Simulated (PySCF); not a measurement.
# C2H4AlBrF− (SMILES F/C=[CH]\[AlH2-][Br]): levels of theory compared

Wanted: a comparison of 6 runs (HF/3-21G, HF/def2-TZVP, B3LYP/6-31G*, SVWN5/cc-pVDZ, PBE0/def2-SVP, CAM-B3LYP/6-311G**) of C2H4AlBrF−. 

The calculation is run with PySCF 2.14.0.

1 further run of the same task is left out (for a known fault of the program).

## (1) The system as given

C2H4AlBrF−: 9 atoms, total charge -1, spin state singlet. SMILES: `F/C=[CH]\[AlH2-][Br]`. Geometry: a GFN2-xTB relaxation, a rough one for these elements and not checked as a minimum. This is one conformer, not always the lowest.

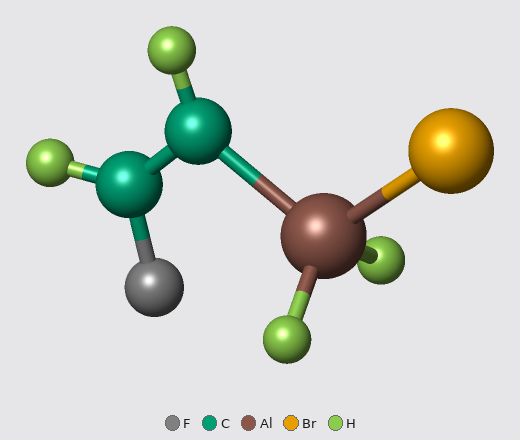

Viewed from a chosen angle; fluorine grey, carbon teal, aluminium brown, bromine amber, hydrogen green.

## (2) Energy and gradient at HF/3-21G (run 1)

Input file run.py:

```python
# F/C=[CH]\[AlH2-][Br]
from pyscf import gto, scf

molecule = gto.Mole()
molecule.atom = '''
F   -0.868220  -0.388890   1.557250
C   -0.017760   0.671810   1.351730
C    0.540220   0.826540   0.168320
Al  -0.189330  -0.735940  -0.930720
Br   0.725050  -0.574440  -3.046520
H    0.061150   1.249590   2.274470
H    1.200420   1.690930   0.094180
H   -1.761920  -0.613450  -1.123740
H    0.310380  -2.126150  -0.344970
'''
molecule.verbose = 4
molecule.basis = '3-21g'
molecule.charge = -1
molecule.max_memory = 1860
molecule.build()

hf = scf.RHF(molecule)
hf.conv_tol = 1e-10
hf.kernel()
if not hf.converged:
    hf = hf.newton().run(hf.mo_coeff, hf.mo_occ)

energy = hf.e_tot
print(f'total energy: {energy:.8f} hartree')
grad = hf.nuc_grad_method().kernel()
hf.analyze()
```

Command:

```bash
$ OMP_NUM_THREADS=1 python run.py
```

The log of the run:

```text
PySCF version 2.14.0

[... 84 lines left out ...]
DFT Exchange-Correlation Energy =     -129.931397584991828
[... 15 lines left out ...]
MO #14  energy= -4.66563664479388  occ= 2
[... 13 lines left out ...]
MO #28  energy= -0.513729195227238 occ= 2
[... 13 lines left out ...]
MO #42  energy= 0.422362066503495  occ= 0
[... 13 lines left out ...]
MO #56  energy= 1.22902131645277   occ= 0
[... 13 lines left out ...]
MO #70  energy= 4.15655687985485   occ= 0
[... 83 lines left out ...]
WARN: System has nonzero charge -1; the dipole moment is origin-dependent.
Location of origin: [0. 0. 0.]

Dipole moment(X, Y, Z, Debye):  0.41330,  4.36211,  7.38242
```

It took 2.5 s on 1 thread of Arm Neoverse V2, shared host; peak memory 0.14 GiB.

## (3) Energy and gradient at HF/def2-TZVP (run 2)

Input file run.py:

```python
from pyscf import gto

mol = gto.M(
    atom='''
F     -1.640698    -0.734896     2.942776
C     -0.033562     1.269537     2.554399
C      1.020868     1.561934     0.318079
Al    -0.357782    -1.390725    -1.758806
Br     1.370146    -1.085534    -5.757088
H      0.115557     2.361383     4.298125
H      2.268465     3.195395     0.177974
H     -3.329546    -1.159252    -2.123561
H      0.586533    -4.017841    -0.651899
''',
    max_memory=1860,
    unit='bohr',
    basis='def2-tzvp',
    charge=-1,
    verbose=4,
)

calc0 = mol.RHF()
calc0.conv_tol = 1e-10
calc0.kernel()
if not calc0.converged:
    calc0 = calc0.newton().run(calc0.mo_coeff, calc0.mo_occ)

e_final = calc0.e_tot
print('Final energy', e_final)
grad = calc0.nuc_grad_method().kernel()
dip = calc0.dip_moment()
pop, q = calc0.mulliken_pop()
```

Command:

```bash
$ OMP_NUM_THREADS=1 python run.py
```

The log of the run:

```text
PySCF version 2.14.0

[... 67 lines left out ...]
converged SCF energy = -2991.99435716162
Final energy -2991.9943571616186
[... 12 lines left out ...]
WARN: System has nonzero charge -1; the dipole moment is origin-dependent.
[... 2 lines left out ...]
Dipole moment(X, Y, Z, Debye):  0.44735,  4.15378,  6.89123
[... 212 lines left out ...]
charge of    8H =     -0.26937
```

Wall time 2.1 min (1 thread of Arm Neoverse V2, shared host); peak memory 0.13 GiB.

Runs 3 to 4 aren't shown in full; the table further down has their settings and results.

## (4) Energy and forces at PBE0/def2-SVP (run 5)

Input file run.py:

```python
import pyscf.grad
from pyscf import gto, dft

mol = gto.Mole()
mol.atom = [
    ('F', (-0.868220, -0.388890, 1.557250)),
    ('C', (-0.017760, 0.671810, 1.351730)),
    ('C', (0.540220, 0.826540, 0.168320)),
    ('Al', (-0.189330, -0.735940, -0.930720)),
    ('Br', (0.725050, -0.574440, -3.046520)),
    ('H', (0.061150, 1.249590, 2.274470)),
    ('H', (1.200420, 1.690930, 0.094180)),
    ('H', (-1.761920, -0.613450, -1.123740)),
    ('H', (0.310380, -2.126150, -0.344970)),
]
mol.basis = 'def2-svp'
mol.charge = -1
mol.verbose = 4
mol.max_memory = 1860
mol.build()

mf = dft.RKS(mol)
mf.xc = 'pbe0'
mf.grids.level = 5
mf.conv_tol = 1e-10
mf.kernel()
if not mf.converged:
    mf = mf.newton().run(mf.mo_coeff, mf.mo_occ)

e_tot = mf.e_tot
print('Final energy', e_tot)
grad = mf.Gradients().kernel()
mf.analyze()
```

Command:

```bash
$ OMP_NUM_THREADS=1 python run.py
```

The log of the run:

```text
PySCF version 2.14.0

[... 107 lines left out ...]
MO #7   energy= -24.6228666129742  occ= 2
[... 20 lines left out ...]
MO #28  energy= -0.317983084850554 occ= 2
[... 20 lines left out ...]
MO #49  energy= 0.492893714438667  occ= 0
[... 20 lines left out ...]
MO #70  energy= 0.966274278375473  occ= 0
[... 20 lines left out ...]
MO #91  energy= 2.08825878548451   occ= 0
[... 20 lines left out ...]
MO #112 energy= 3.97618447656192   occ= 0
[... 125 lines left out ...]
WARN: System has nonzero charge -1; the dipole moment is origin-dependent.
Location of origin: [0. 0. 0.]

Dipole moment(X, Y, Z, Debye):  0.38161,  3.96902,  6.70604
```

Wall time 46 s (1 thread of Arm Neoverse V2, shared host); peak memory 1.1 GiB.

## (5) Energy and forces at CAM-B3LYP/6-311G(d,p) (run 6)

Input file run.py:

```python
# F/C=[CH]\[AlH2-][Br]
from pyscf import gto, dft

mol = gto.M(
    atom='''
F       -0.868220      -0.388890       1.557250
C       -0.017760       0.671810       1.351730
C        0.540220       0.826540       0.168320
Al      -0.189330      -0.735940      -0.930720
Br       0.725050      -0.574440      -3.046520
H        0.061150       1.249590       2.274470
H        1.200420       1.690930       0.094180
H       -1.761920      -0.613450      -1.123740
H        0.310380      -2.126150      -0.344970
''',
    basis='6-311g**',
    charge=-1,
    max_memory=1860,
    verbose=3,
)

mf = dft.RKS(mol, xc='cam-b3lyp')
mf.conv_tol = 1e-10
mf.grids.level = 5
mf.kernel()
if not mf.converged:
    mf = mf.newton().run(mf.mo_coeff, mf.mo_occ)

e_final = mf.e_tot
print(f'total energy: {e_final:.8f} hartree')
grad = mf.nuc_grad_method().kernel()
dip = mf.dip_moment()
pop, q = mf.mulliken_pop()
```

Command:

```bash
$ OMP_NUM_THREADS=1 python run.py
```

The log of the run:

```text
converged SCF energy = -2995.22038378118
total energy: -2995.22038378 hartree
--------------- RKS gradients ---------------
         x                y                z
0 F     0.0031524547     0.0005010825    -0.0070231730
1 C    -0.0075430984    -0.0102305394    -0.0009177156
2 C     0.0100299699     0.0085602560    -0.0096474997
[... 5 lines of this table left out ...]
8 H    -0.0017159552     0.0044609907    -0.0019935303
----------------------------------------------

WARN: System has nonzero charge -1; the dipole moment is origin-dependent.
[... 2 lines left out ...]
Dipole moment(X, Y, Z, Debye):  0.31682,  4.06145,  7.05816
[... 158 lines left out ...]
charge of    8H =     -0.33849
```

It took 1.8 min on 1 thread of Arm Neoverse V2, shared host; peak memory 1.7 GiB.

## (6) All runs side by side

```csv
run,level,Cartesian functions,integration grid,energy (Eh),HOMO energy (eV),LUMO energy (eV),HOMO–LUMO gap (eV),wall time
1,HF/3-21G,no,–,-2977.240631,-5.01,8.79,13.80,2.5 s
2,HF/def2-TZVP,no,–,-2991.994357,-5.42,7.59,13.01,2.1 min
3,B3LYP/6-31G* (Cartesian functions),yes,5,-2994.864385,-2.06,4.81,6.87,50 s
4,SVWN5/cc-pVDZ,no,5,-2989.129353,-1.02,3.61,4.63,34 s
5,PBE0/def2-SVP,no,5,-2994.005478,-2.25,4.69,6.94,46 s
6,CAM-B3LYP/6-311G**,no,5,-2995.220384,-3.80,5.67,9.47,1.8 min
```

## (7) What came out

| quantity | value |
| --- | --- |
| run 6: total energy | -2995.22038 Eh |
| run 6: HOMO energy | -3.80 eV |
| run 6: LUMO energy | 5.67 eV |
| run 6: HOMO–LUMO gap (to an unbound level, set by the basis) | 9.47 eV |
| run 6: largest force on an atom | 1.224 eV/Å |

**Reading.** The HOMO–LUMO gap runs from 4.63 eV (SVWN5/cc-pVDZ) to 13.80 eV (HF/3-21G). The two ends differ in method and basis. The empty levels of an anion lie above zero and hang on the basis. Totals of different functionals can't be ranked against each other. All runs together took 6.2 min, the longest 2.1 min.
